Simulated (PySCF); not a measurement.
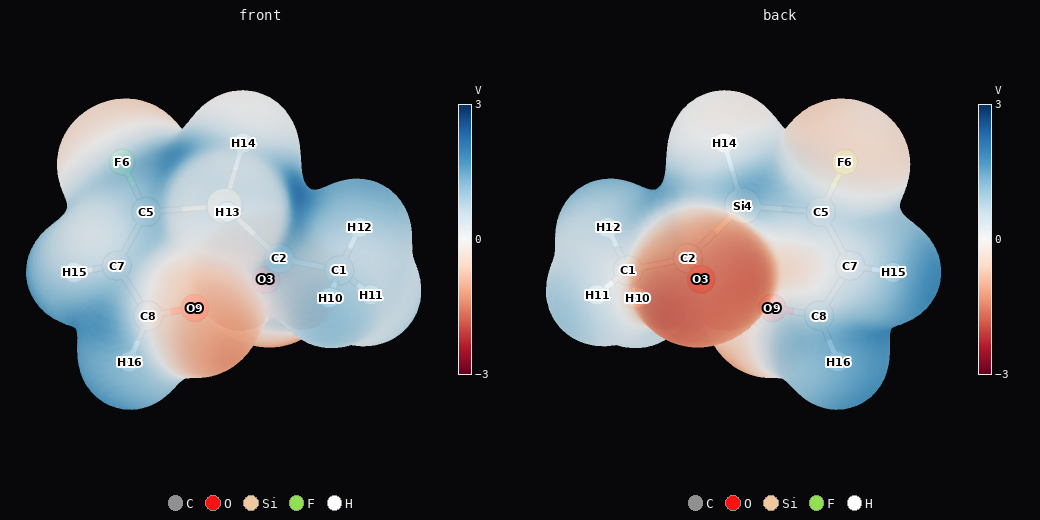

Figure. C5H7FO2Si (SMILES CC(=O)[SiH2]/C(F)=C\C=O). The molecular electrostatic potential painted on the density surface at 0.004 e/bohr³, seen from the front and from behind; the colour scale runs from red (negative) to blue (positive).

Geometry: GFN2-xTB.

These are results of PBE0/pcSseg-1, SCF density, gas phase, non-relativistic in PySCF, not measurements.

```xyz
16

C    -1.2073   -2.2371    0.3551
C    -1.0312   -0.8439   -0.1693
O    -1.9258   -0.0375   -0.2102
Si    0.7644   -0.4406   -0.7824
C     0.8830    1.4397   -1.0035
F     1.0998    1.9202   -2.2271
C     0.6738    2.2808    0.0247
C     0.4349    1.6299    1.2769
O     0.5388    0.4164    1.4046
H    -0.6270   -2.3129    1.2723
H    -2.2530   -2.4550    0.5612
H    -0.8020   -2.9504   -0.3578
H     1.8432   -1.0848   -0.0509
H     0.8064   -0.9205   -2.1823
H     0.6496    3.3553   -0.0570
H     0.1450    2.2495    2.1345
```

Describe the electrostatic potential map.

The most negative region (about −1.8 V) lies over O3, the most positive (about +1.9 V) over Si4. O3 is a likely acceptor of a hydrogen bond.

What dipole moment does the calculation give?

Its dipole moment is 1.84 D.

The PBE0/pcSseg-1 NMR shielding run behind this (16 atoms in its input) took 83 s on one thread of Arm Neoverse N1, with a peak memory of 0.86 GiB. The host was shared, so the time is rough.
